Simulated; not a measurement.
C2H6BrSi2 (charge +1)

Input

```
crystal:
  periodic: [false, false, false]
  atoms:
    - symbol: C
      position_ang: [-0.836242, -0.119947, 0.559158]
    - symbol: C
      position_ang: [1.573920, 0.606324, -0.357001]
    - symbol: Br
      position_ang: [1.550119, -1.157863, 2.097997]
    - symbol: Si
      position_ang: [0.594786, 0.924698, 1.235736]
    - symbol: Si
      position_ang: [0.650338, -1.040194, -0.175763]
    - symbol: H
      position_ang: [-1.502867, -0.641756, 1.259153]
    - symbol: H
      position_ang: [-1.428254, 0.413652, -0.206660]
    - symbol: H
      position_ang: [0.654764, 2.000045, 2.246017]
    - symbol: H
      position_ang: [1.208793, 1.208311, -1.209049]
    - symbol: H
      position_ang: [2.671973, 0.616258, -0.327783]
    - symbol: H
      position_ang: [0.777412, -2.337433, -0.869772]
basis:
  gaussian: {orbitals: def2-SVPD}
total_charge: 1
hamiltonian: {xc: pbe0}
output: {forces: true, orbitals: {seedname: orbitals}}
```

Run with:

```sh
dft run input.yaml --threads 2 --pin off --max-ram 4350MiB --events-out events.jsonl --progress --plain --runs-dir runs
```

Geometry: B3LYP-D3(BJ)/def2-SVP.

All numbers below come from an electronic-structure code, isolated molecule in a Gaussian basis; Kohn-Sham density functional theory, functional PBE0.

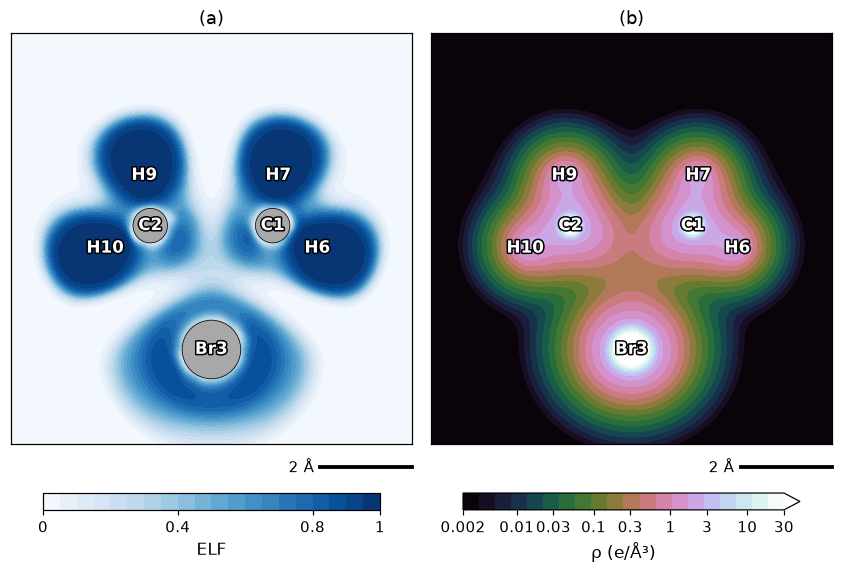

Figure 1. (a) ELF; (b) total electron density on the plane of atoms H6, C1 and H7. Grey discs cover the atomic cores in the ELF map.

**What does the map show?**

- The plane passes through C, Br and H nuclei.
- C–H (1.10 Å): ρ is about 1.9 e/Å³ halfway; the ELF climbs to about 1 towards the hydrogen, as it does in any bond to H: a covalent bond by its length.
- The ELF also peaks beside Br3, away from the bonds: lone-pair regions.

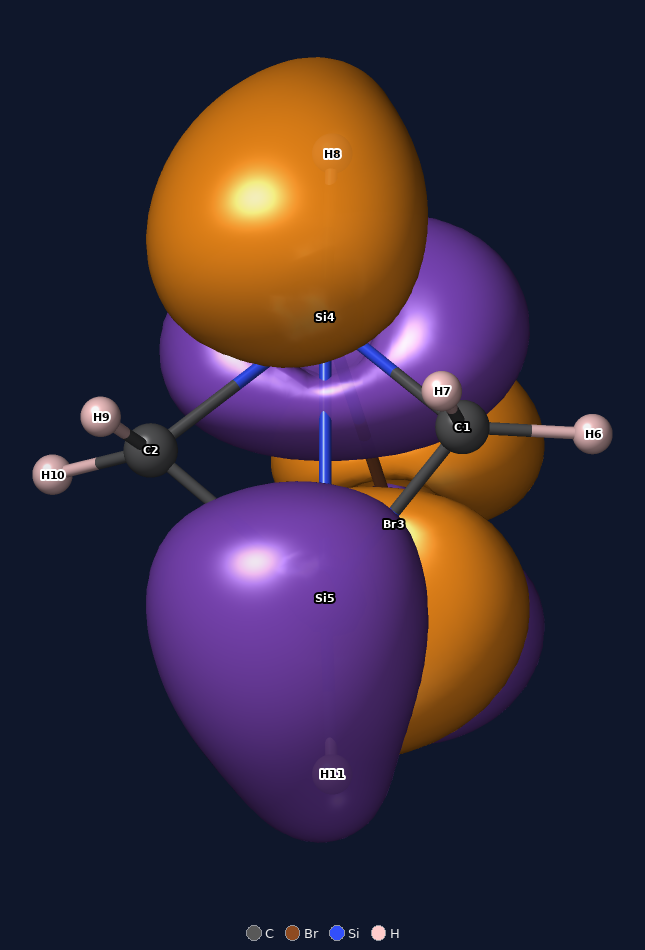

Figure 2. The LUMO at ±0.08 Å⁻³ᐟ² (orange and purple are the two phases), seen at a tilt.

**Describe this orbital and give its energy.**

By Hirshfeld shares it lies mainly on Si4 (about 30 %), Si5 (about 30 %) and Br3 (about 30 %). Its energy is −6.23 eV.

The run behind this (11 atoms in its input) took 9.3 s of wall time on 2 threads of AMD EPYC 7R43 (Zen 3). The host was shared, and the program was a development build.
